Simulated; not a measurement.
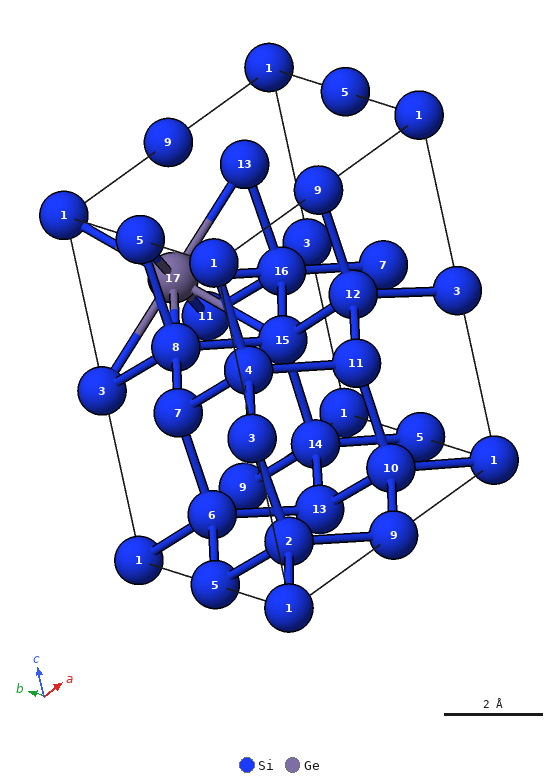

**Figure 1.** The structure as given in the input (ball-and-stick view of the cell of the calculation, seen slightly off an axis; atoms are numbered from 1 in the order of the input). An atom can appear more than once, as a periodic image. Near neighbours in the periodic cell (some may lie outside the picture): Si has 1 Ge at 2.42 to 2.76 Å and 4 Si at 2.28 to 2.40 Å; Si has 4 Si at 2.28 to 2.34 Å; Ge has 10 Si at 2.42 to 2.76 Å.

# Nudged elastic band of GeSi$_{16}$ (part 1 of 2)

- system: GeSi$_{16}$ (defect cell, 17 atoms in the cell)
- method: DFT PBEsol, scalar-relativistic, plane waves, PAW, PAW set soft_1, no spin polarisation

One setting was made poor on purpose. It belongs to a series of runs on one base structure; here: band between the two ends. Figures and captions count atoms from 1; the log counts them from 0 in places.

Input file:
```yaml
crystal:
  lattice:
    - [0.0, 5.43, 5.43]
    - [5.43, 0.0, 5.43]
    - [5.43, 5.43, 0.0]
  atoms:
    - { symbol: Si, position: [-0.00463472, 0.00507172, 0.00408294] }
    - { symbol: Si, position: [0.12715167, 0.124728, 0.12401034] }
    - { symbol: Si, position: [-0.00462698, 0.0050318, 0.49539708] }
    - { symbol: Si, position: [0.12089261, 0.13721317, 0.62091382] }
    - { symbol: Si, position: [-0.00453397, 0.49609323, 0.00414118] }
    - { symbol: Si, position: [0.12094059, 0.62190897, 0.13595216] }
    - { symbol: Si, position: [-0.00041722, 0.50092926, 0.49963724] }
    - { symbol: Si, position: [0.12098734, 0.62181604, 0.6210368] }
    - { symbol: Si, position: [0.49987364, 0.00028792, -0.00010994] }
    - { symbol: Si, position: [0.62399217, 0.1247672, 0.1240192] }
    - { symbol: Si, position: [0.50405132, 0.0050801, 0.49538896] }
    - { symbol: Si, position: [0.62398562, 0.12473506, 0.6271671] }
    - { symbol: Si, position: [0.50407359, 0.49615682, 0.00411446] }
    - { symbol: Si, position: [0.62408412, 0.62754364, 0.12411882] }
    - { symbol: Si, position: [0.50409622, 0.49610448, 0.49550387] }
    - { symbol: Si, position: [0.63589902, 0.62192875, 0.62098201] }
    - { symbol: Ge, position: [0.24957367, 0.75094754, 0.74962987] }
basis:
  ecutwfc: 420.0
kpoints:
  mp_grid: { grid: [2, 2, 2] }
hamiltonian:
  xc: pbesol
  pseudopotentials: { kind: paw, paw: { folder: soft_1 } }
scf:
  occupations: { method: fermi_dirac, width: 0.02 }
  lower_state_search: "off"
  max_iter: 61
neb:
  images: 3
  f_tol: 0.05
  max_iterations: 50
  order_check: false
  spring: 0.1
  optimiser: fire
  final_atoms:
    - { symbol: Si, position: [0.00058166, -0.00232785, 0.00081546] }
    - { symbol: Si, position: [0.12043183, 0.12930307, 0.12068531] }
    - { symbol: Si, position: [-0.01176002, 0.00395955, 0.50388802] }
    - { symbol: Si, position: [0.12044808, 0.12925839, 0.62945583] }
    - { symbol: Si, position: [0.00070998, 0.50065244, 0.00093281] }
    - { symbol: Si, position: [0.12496458, 0.62494534, 0.12503039] }
    - { symbol: Si, position: [0.00067459, 0.50061633, 0.49769807] }
    - { symbol: Si, position: [0.12041157, 0.62035395, 0.62957799] }
    - { symbol: Si, position: [0.50361265, 0.00361299, -0.01099176] }
    - { symbol: Si, position: [0.62918405, 0.12914356, 0.1207682] }
    - { symbol: Si, position: [0.50349474, 0.00348096, 0.50362362] }
    - { symbol: Si, position: [0.62452599, 0.12432281, 0.62536375] }
    - { symbol: Si, position: [0.49767962, 0.50054081, 0.00083262] }
    - { symbol: Si, position: [0.62936287, 0.62036358, 0.12067481] }
    - { symbol: Si, position: [0.50402559, 0.48805537, 0.50395437] }
    - { symbol: Si, position: [0.62932213, 0.62037572, 0.6294789] }
    - { symbol: Ge, position: [0.37430361, 0.87397747, 0.37556275] }
```

Run on 1 thread of Arm Neoverse V1, 24 GiB of memory available, shared host.

Command:
```bash
dft run input.yaml --threads 1 --pin off --max-ram 3072MiB --backend cpu --events-out ev --progress --plain --runs-dir out
```

The program's output:
```
Warning: neb: disabling space-group detection — the band's intermediate images generally break the endpoint symmetry, so no spatial operation reduces the k-mesh or symmetrises the density, except that a semilocal band can use its path's symmetry ahead of convergence; time reversal is kept, so that k and −k are solved as one point where they differ and the mesh holds both, and exact exchange and, on two spinor components, a DFT+U term hold to it where the run has them: on two components no moment then forms, and a state that bears one, which a typed moment (crystal.atoms[].spin; refused beside efield: under a hybrid functional) reaches, can lie lower, under hf by electronvolts; crystal.symmetry.detect: false (a key that needs symmetry detection or time reversal refuses this as the deck is read) with time_reversal: false beside it drops time reversal too
Warning: [file] the record states the generating functional pbe (its physics header spells it `PBE`), which answers neither for hamiltonian.xc's functional nor for the pbesol family's — results may be inconsistent (PPs are generated against a specific XC)
Warning: [file] the record states the generating functional pbe (its physics header spells it `PBE`), which answers neither for hamiltonian.xc's functional nor for the pbesol family's — results may be inconsistent (PPs are generated against a specific XC)
Engine: dft, aarch64-unknown-linux-gnu
Pseudopotentials: kind: paw
Pseudopotential: Si, paw, valence charge 4, recommended cutoff 420 eV (normal), [file]
Pseudopotential: Ge, paw, valence charge 14, recommended cutoff 420 eV (normal), [file]
Functional definition: PBEsol
  exchange = pbesol_x
  correlation = pbesol_c
NEB image 0
Crystal: 17 atoms, lattice volume = 320.206 Å³
Basis set: ecut = 420 eV, 6231 PW (Γ), exchange–correlation on 108×108×108 points (8 copies of the dense FFT grid, shifted against one another)
Bands: 56, of which v1, the nominal top of the filled ones, is band 39 counted from 1 (38 counted from 0)
Symmetry: 1 space group operations
k-points: 8
Non-local potential: Si, projectors of the file, l = 0: 2, l = 1: 2, l = 2: 1
Non-local potential: Ge, projectors of the file, l = 0: 2, l = 1: 2, l = 2: 3, l = 3: 1
PAW form: soft (Blöchl's): semilocal exchange-correlation on the pseudo side does not see the compensation charge
PAW frozen core: Si, regenerated for the run's functional, and the local potential with it (the file was generated under x = pbe(κ = 0.804, μ = 0.2195149727645171), c = pbe(β = 0.06672455060314922))
PAW frozen core: Ge, regenerated for the run's functional, and the local potential with it (the file was generated under x = pbe(κ = 0.804, μ = 0.2195149727645171), c = pbe(β = 0.06672455060314922))
PAW one-centre angular grid: Si, 110 points (default); XC on 64 Gauss nodes
PAW one-centre angular grid: Ge, 590 points (default); XC on 64 Gauss nodes
Initial density: superposition of atomic densities (chi_scale 0.1, normalization cell, long waves kept (reshape's long-wave potential 0.02 eV rms))
Initial wavefunctions: pseudopotential atomic-orbital guess
Functional: x = pbesol(κ = 0.804, μ = 0.12345679012345678), c = pbesol(β = 0.046)
SCF iter   1: F=—  HF=-14195.170528 eV  |F-HF|=—  |Δ(HF+E_count)|=         —  Δρ=4.54e-2  dr2=6.06e0  ethr=3.10e-3  ⟨swp⟩=9.2  Hψ=2449  notcnv=0  defer=10
preconditioner: auto → Resta (q_TF=auto, 2.156 Å⁻¹)  ε∞=5.4  [insulator: Δε(μ)=0.285 eV  Ē_g=8.141 eV  σ=0.020 eV  W_gap=0.76  n_scr=58 (ndim 8)  ℏωp=17.1 eV  f_vac=0.000  D(μ)=9.84/eV (n_scr^D=64)  ε∞_Penn≈5.4]
SCF iter   2: F=—  HF=-14193.901536 eV  |F-HF|=—  |Δ(HF+E_count)|=    1.27e0  Δρ=2.57e-2  dr2=2.01e0  ethr=3.10e-3  ⟨swp⟩=2.0  Hψ=578  notcnv=0  defer=60
SCF iter   3: F=—  HF=-14193.325087 eV  |F-HF|=—  |Δ(HF+E_count)|=   5.76e-1  Δρ=2.59e-3  dr2=3.63e-2  ethr=2.57e-3  ⟨swp⟩=3.0  Hψ=748  notcnv=0  defer=63
SCF iter   4: F=—  HF=-14193.311244 eV  |F-HF|=—  |Δ(HF+E_count)|=   1.38e-2  Δρ=1.53e-3  dr2=7.74e-3  ethr=4.65e-5  ⟨swp⟩=3.0  Hψ=803  notcnv=0  defer=74
SCF iter   5: F=—  HF=-14193.314043 eV  |F-HF|=—  |Δ(HF+E_count)|=   2.80e-3  Δρ=4.23e-4  dr2=8.43e-4  ethr=9.93e-6  ⟨swp⟩=2.0  Hψ=753  notcnv=0  defer=74
SCF iter   6: F=—  HF=-14193.314357 eV  |F-HF|=—  |Δ(HF+E_count)|=   3.14e-4  Δρ=7.47e-5  dr2=2.40e-5  ethr=1.08e-6  ⟨swp⟩=2.0  Hψ=684  notcnv=0  defer=74
SCF iter   7: F=—  HF=-14193.314346 eV  |F-HF|=—  |Δ(HF+E_count)|=   1.11e-5  Δρ=1.99e-5  dr2=1.07e-6  ethr=3.08e-8  ⟨swp⟩=2.0  Hψ=755  notcnv=0  defer=74
SCF iter   8: F=-14193.314347 eV  HF=-14193.314347 eV  |F-HF|=9.09e-9  |Δ(HF+E_count)|=   1.17e-6  Δρ=2.93e-6  dr2=5.57e-8  ethr=1.28e-10  ⟨swp⟩=5.0  Hψ=1560  notcnv=0
SCF 1 converged in 8 iterations: F = -14193.314347 eV  dr2 = 5.57e-8
  greatest PAW one-centre occupation: 0.998 electrons in one spin orbital (limit 2), on the Ge atom at site 16 (counted from 0), in its partial waves of l = 2
NSCF: frozen V_eff on 8 k-points
NEB image 4
SCF iter   1: F=—  HF=-14195.170304 eV  |F-HF|=—  |Δ(HF+E_count)|=         —  Δρ=4.54e-2  dr2=6.06e0  ethr=3.10e-3  ⟨swp⟩=9.4  Hψ=2453  notcnv=0  defer=3
preconditioner: auto → Resta (q_TF=auto, 2.156 Å⁻¹)  ε∞=5.4  [insulator: Δε(μ)=0.283 eV  Ē_g=8.141 eV  σ=0.020 eV  W_gap=0.76  n_scr=58 (ndim 8)  ℏωp=17.1 eV  f_vac=0.000  D(μ)=9.85/eV (n_scr^D=64)  ε∞_Penn≈5.4]
SCF iter   2: F=—  HF=-14193.901572 eV  |F-HF|=—  |Δ(HF+E_count)|=    1.27e0  Δρ=2.57e-2  dr2=2.01e0  ethr=3.10e-3  ⟨swp⟩=2.0  Hψ=578  notcnv=0  defer=60
SCF iter   3: F=—  HF=-14193.324716 eV  |F-HF|=—  |Δ(HF+E_count)|=   5.77e-1  Δρ=2.58e-3  dr2=3.68e-2  ethr=2.57e-3  ⟨swp⟩=3.0  Hψ=748  notcnv=0  defer=65
SCF iter   4: F=—  HF=-14193.311174 eV  |F-HF|=—  |Δ(HF+E_count)|=   1.35e-2  Δρ=1.53e-3  dr2=7.73e-3  ethr=4.71e-5  ⟨swp⟩=3.0  Hψ=803  notcnv=0  defer=74
SCF iter   5: F=—  HF=-14193.313952 eV  |F-HF|=—  |Δ(HF+E_count)|=   2.78e-3  Δρ=4.24e-4  dr2=8.39e-4  ethr=9.92e-6  ⟨swp⟩=2.0  Hψ=753  notcnv=0  defer=74
SCF iter   6: F=—  HF=-14193.314252 eV  |F-HF|=—  |Δ(HF+E_count)|=   3.01e-4  Δρ=7.45e-5  dr2=2.33e-5  ethr=1.08e-6  ⟨swp⟩=2.0  Hψ=684  notcnv=0  defer=74
SCF iter   7: F=—  HF=-14193.314248 eV  |F-HF|=—  |Δ(HF+E_count)|=   4.25e-6  Δρ=1.99e-5  dr2=1.07e-6  ethr=2.99e-8  ⟨swp⟩=2.0  Hψ=755  notcnv=0  defer=74
SCF iter   8: F=-14193.314249 eV  HF=-14193.314249 eV  |F-HF|=8.63e-9  |Δ(HF+E_count)|=   1.24e-6  Δρ=2.88e-6  dr2=5.41e-8  ethr=1.28e-10  ⟨swp⟩=5.0  Hψ=1560  notcnv=0
SCF 2 converged in 8 iterations: F = -14193.314249 eV  dr2 = 5.41e-8
NSCF: frozen V_eff on 8 k-points
NEB end point (image 0): max|allowed force component| = 1.951e-3 eV/Å (the criterion of neb.relax_end_points is 1.000e-2)
NEB end point (image 4): max|allowed force component| = 2.289e-2 eV/Å (the criterion of neb.relax_end_points is 1.000e-2)
NEB image 1
SCF iter   1: F=—  HF=-14194.346507 eV  |F-HF|=—  |Δ(HF+E_count)|=         —  Δρ=4.58e-2  dr2=6.17e0  ethr=3.10e-3  ⟨swp⟩=8.5  Hψ=2481  notcnv=0  defer=23
preconditioner: auto → Kerker (q_TF=auto, 2.156 Å⁻¹)  [metal: Δε(μ)=0.071 eV  Ē_g=8.163 eV  σ=0.020 eV  W_gap=0.48  n_scr=58 (ndim 8)  ℏωp=17.1 eV  f_vac=0.000  D(μ)=8.72/eV (n_scr^D=58)]
SCF iter   2: F=—  HF=-14193.168974 eV  |F-HF|=—  |Δ(HF+E_count)|=    1.18e0  Δρ=2.76e-2  dr2=2.43e0  ethr=3.10e-3  ⟨swp⟩=2.0  Hψ=552  notcnv=0  defer=59
SCF iter   3: F=—  HF=-14192.451145 eV  |F-HF|=—  |Δ(HF+E_count)|=   7.18e-1  Δρ=3.35e-3  dr2=4.91e-2  ethr=3.10e-3  ⟨swp⟩=3.1  Hψ=710  notcnv=0  defer=59
SCF iter   4: F=—  HF=-14192.442747 eV  |F-HF|=—  |Δ(HF+E_count)|=   8.40e-3  Δρ=2.13e-3  dr2=2.04e-2  ethr=6.30e-5  ⟨swp⟩=2.9  Hψ=752  notcnv=0  defer=83
SCF iter   5: F=—  HF=-14192.443450 eV  |F-HF|=—  |Δ(HF+E_count)|=   7.02e-4  Δρ=8.85e-4  dr2=5.13e-3  ethr=2.61e-5  ⟨swp⟩=2.0  Hψ=730  notcnv=0  defer=83
[...]
NEB image 2
preconditioner: auto → Resta (q_TF=auto, 2.156 Å⁻¹)  ε∞=5.4  [insulator: Δε(μ)=0.530 eV  Ē_g=8.188 eV  σ=0.020 eV  W_gap=0.68  n_scr=58 (ndim 8)  ℏωp=17.1 eV  f_vac=0.000  D(μ)=8.79/eV (n_scr^D=58)  ε∞_Penn≈5.4]
NEB image 3
preconditioner: auto → Kerker (q_TF=auto, 2.156 Å⁻¹)  [metal: Δε(μ)=0.071 eV  Ē_g=8.163 eV  σ=0.020 eV  W_gap=0.49  n_scr=58 (ndim 8)  ℏωp=17.1 eV  f_vac=0.000  D(μ)=8.82/eV (n_scr^D=58)]
NEB iter   1: max|band force component| = 1.693e0 eV/Å  barrier→ = 1.2391 eV  barrier← = 1.2390 eV  Δτ_max = 0.0244 Å  (42 SCF iters)
NEB image 1
Initial density: handed on by an earlier stage of this run
Initial wavefunctions: those handed on with the density
preconditioner: auto → Kerker (q_TF=auto, 2.156 Å⁻¹)  [metal: Δε(μ)=0.042 eV  Ē_g=7.993 eV  σ=0.020 eV  W_gap=0.42  n_scr=58 (ndim 8)  ℏωp=17.1 eV  f_vac=0.000  D(μ)=16.89/eV (n_scr^D=168)]
NEB image 2
eigensolver tolerance schedule calibrated: the retry pair's looser diagonalisation under-reported the residual by θ = 0.26 (0.11/decade); ethr = c·dr2/N_el runs at the constant in force after the calibration composes with the one it found (an armed cap, an earlier calibration), c = 8.4e-2
preconditioner: auto → Resta (q_TF=auto, 2.156 Å⁻¹)  ε∞=5.6  [insulator: Δε(μ)=0.430 eV  Ē_g=8.021 eV  σ=0.020 eV  W_gap=0.51  n_scr=58 (ndim 8)  ℏωp=17.1 eV  f_vac=0.000  D(μ)=6.55/eV (n_scr^D=50)  ε∞_Penn≈5.6]
NEB image 3
preconditioner: auto → Kerker (q_TF=auto, 2.156 Å⁻¹)  [metal: Δε(μ)=0.039 eV  Ē_g=7.993 eV  σ=0.020 eV  W_gap=0.40  n_scr=58 (ndim 8)  ℏωp=17.1 eV  f_vac=0.000  D(μ)=17.07/eV (n_scr^D=168)]
NEB iter   2: max|band force component| = 1.165e0 eV/Å  barrier→ = 1.0021 eV  barrier← = 1.0020 eV  Δτ_max = 0.0410 Å  (20 SCF iters)
[... from here on the SCF iterations and repeated set-up lines of each step are left out, up to the last step ...]
NEB image 1
NEB image 2
NEB image 3
NEB iter   3: max|band force component| = 4.178e-1 eV/Å  barrier→ = 0.7693 eV  barrier← = 0.7692 eV  CI = image 2  Δτ_max = 0.0439 Å  (19 SCF iters)
NEB image 1
NEB image 2
NEB image 3
NEB iter   4: max|band force component| = 4.846e-1 eV/Å  barrier→ = 0.7162 eV  barrier← = 0.7161 eV  CI = image 2  Δτ_max = 0.0030 Å  (21 SCF iters)
NEB image 1
NEB image 2
NEB image 3
NEB iter   5: max|band force component| = 4.578e-1 eV/Å  barrier→ = 0.7070 eV  barrier← = 0.7069 eV  CI = image 2  Δτ_max = 0.0058 Å  (12 SCF iters)
NEB image 1
NEB image 2
NEB image 3
NEB iter   6: max|band force component| = 4.075e-1 eV/Å  barrier→ = 0.6906 eV  barrier← = 0.6905 eV  CI = image 2  Δτ_max = 0.0084 Å  (15 SCF iters)
NEB image 1
NEB image 2
NEB image 3
NEB iter   7: max|band force component| = 3.379e-1 eV/Å  barrier→ = 0.6709 eV  barrier← = 0.6708 eV  CI = image 2  Δτ_max = 0.0104 Å  (15 SCF iters)
NEB image 1
NEB image 2
NEB image 3
NEB iter   8: max|band force component| = 2.569e-1 eV/Å  barrier→ = 0.6517 eV  barrier← = 0.6516 eV  CI = image 2  Δτ_max = 0.0119 Å  (15 SCF iters)
NEB image 1
NEB image 2
NEB image 3
NEB iter   9: max|band force component| = 2.473e-1 eV/Å  barrier→ = 0.6359 eV  barrier← = 0.6358 eV  CI = image 2  Δτ_max = 0.0126 Å  (18 SCF iters)
NEB image 1
NEB image 2
NEB image 3
NEB iter  10: max|band force component| = 2.750e-1 eV/Å  barrier→ = 0.6242 eV  barrier← = 0.6241 eV  CI = image 2  Δτ_max = 0.0138 Å  (17 SCF iters)
NEB image 1
NEB image 2
NEB image 3
NEB iter  11: max|band force component| = 2.889e-1 eV/Å  barrier→ = 0.6133 eV  barrier← = 0.6132 eV  CI = image 2  Δτ_max = 0.0154 Å  (17 SCF iters)
NEB image 1
NEB image 2
NEB image 3
NEB iter  12: max|band force component| = 2.798e-1 eV/Å  barrier→ = 0.5995 eV  barrier← = 0.5994 eV  CI = image 2  Δτ_max = 0.0200 Å  (19 SCF iters)
NEB image 1
NEB image 2
NEB image 3
NEB iter  13: max|band force component| = 2.416e-1 eV/Å  barrier→ = 0.5778 eV  barrier← = 0.5777 eV  CI = image 2  Δτ_max = 0.0249 Å  (19 SCF iters)
NEB image 1
NEB image 2
NEB image 3
NEB iter  14: max|band force component| = 1.727e-1 eV/Å  barrier→ = 0.5466 eV  barrier← = 0.5465 eV  CI = image 2  Δτ_max = 0.0292 Å  (17 SCF iters)
NEB image 1
NEB image 2
NEB image 3
NEB iter  15: max|band force component| = 1.372e-1 eV/Å  barrier→ = 0.5102 eV  barrier← = 0.5101 eV  CI = image 2  Δτ_max = 0.0318 Å  (18 SCF iters)
NEB image 1
NEB image 2
NEB image 3
NEB iter  16: max|band force component| = 1.847e-1 eV/Å  barrier→ = 0.4770 eV  barrier← = 0.4769 eV  CI = image 2  Δτ_max = 0.0317 Å  (18 SCF iters)
NEB image 1
NEB image 2
NEB image 3
NEB iter  17: max|band force component| = 1.883e-1 eV/Å  barrier→ = 0.4484 eV  barrier← = 0.4483 eV  CI = image 2  Δτ_max = 0.0363 Å  (19 SCF iters)
NEB image 1
NEB image 2
NEB image 3
NEB iter  18: max|band force component| = 1.835e-1 eV/Å  barrier→ = 0.4157 eV  barrier← = 0.4156 eV  CI = image 2  Δτ_max = 0.0420 Å  (19 SCF iters)
NEB image 1
NEB image 2
NEB image 3
NEB iter  19: max|band force component| = 1.246e-1 eV/Å  barrier→ = 0.3802 eV  barrier← = 0.3801 eV  CI = image 2  Δτ_max = 0.0494 Å  (20 SCF iters)
NEB image 1
NEB image 2
NEB image 3
NEB iter  20: max|band force component| = 1.183e-1 eV/Å  barrier→ = 0.3584 eV  barrier← = 0.3583 eV  CI = image 2  Δτ_max = 0.0047 Å  (18 SCF iters)
NEB image 1
NEB image 2
NEB image 3
NEB iter  21: max|band force component| = 8.258e-2 eV/Å  barrier→ = 0.3548 eV  barrier← = 0.3547 eV  CI = image 2  Δτ_max = 0.0079 Å  (15 SCF iters)
NEB image 1
NEB image 2
NEB image 3
NEB iter  22: max|band force component| = 5.615e-2 eV/Å  barrier→ = 0.3520 eV  barrier← = 0.3519 eV  CI = image 2  Δτ_max = 0.0099 Å  (15 SCF iters)
NEB image 1
NEB image 2
NEB image 3
NEB iter  23: max|band force component| = 8.301e-2 eV/Å  barrier→ = 0.3508 eV  barrier← = 0.3507 eV  CI = image 2  Δτ_max = 0.0009 Å  (15 SCF iters)
NEB image 1
NEB image 2
NEB image 3
NEB iter  24: max|band force component| = 7.736e-2 eV/Å  barrier→ = 0.3502 eV  barrier← = 0.3502 eV  CI = image 2  Δτ_max = 0.0017 Å  (10 SCF iters)
NEB image 1
NEB image 2
NEB image 3
NEB iter  25: max|band force component| = 6.683e-2 eV/Å  barrier→ = 0.3493 eV  barrier← = 0.3492 eV  CI = image 2  Δτ_max = 0.0024 Å  (12 SCF iters)
NEB image 1
NEB image 2
NEB image 3
NEB iter  26: max|band force component| = 5.271e-2 eV/Å  barrier→ = 0.3482 eV  barrier← = 0.3481 eV  CI = image 2  Δτ_max = 0.0030 Å  (13 SCF iters)
NEB image 1
preconditioner: auto → Resta (q_TF=auto, 2.156 Å⁻¹)  ε∞=5.6  [insulator: Δε(μ)=0.148 eV  Ē_g=7.954 eV  σ=0.020 eV  W_gap=0.68  n_scr=58 (ndim 8)  ℏωp=17.1 eV  f_vac=0.000  D(μ)=8.85/eV (n_scr^D=58)  ε∞_Penn≈5.6]
NEB image 2
preconditioner: auto → Resta (q_TF=auto, 2.156 Å⁻¹)  ε∞=5.6  [insulator: Δε(μ)=0.196 eV  Ē_g=7.953 eV  σ=0.020 eV  W_gap=0.59  n_scr=58 (ndim 8)  ℏωp=17.1 eV  f_vac=0.000  D(μ)=8.22/eV (n_scr^D=58)  ε∞_Penn≈5.6]
NEB image 3
preconditioner: auto → Resta (q_TF=auto, 2.156 Å⁻¹)  ε∞=5.6  [insulator: Δε(μ)=0.147 eV  Ē_g=7.954 eV  σ=0.020 eV  W_gap=0.68  n_scr=58 (ndim 8)  ℏωp=17.1 eV  f_vac=0.000  D(μ)=8.84/eV (n_scr^D=58)  ε∞_Penn≈5.6]
NEB image 1
NSCF: frozen V_eff on 8 k-points
NEB image 3
NSCF: frozen V_eff on 8 k-points
NEB image 2
NSCF: frozen V_eff on 8 k-points
the band table was solved once a step of the walk had ended and its energy, with any forces and stress, was formed, with the checks that follow a solve (2283 applications of the Hamiltonian). They found nothing against the state; the energy, forces and stress were not computed again (output.eigenvalues in the input reference)
NEB iter  27: max|band force component| = 4.859e-2 eV/Å  barrier→ = 0.3472 eV  barrier← = 0.3471 eV  CI = image 2  Δτ_max = 0.0000 Å  (13 SCF iters)
```

The PBEsol path search behind this (17 atoms in its input) took 9 min of wall time on one thread of Arm Neoverse V1. The machine was shared with other jobs. The program was a development build.
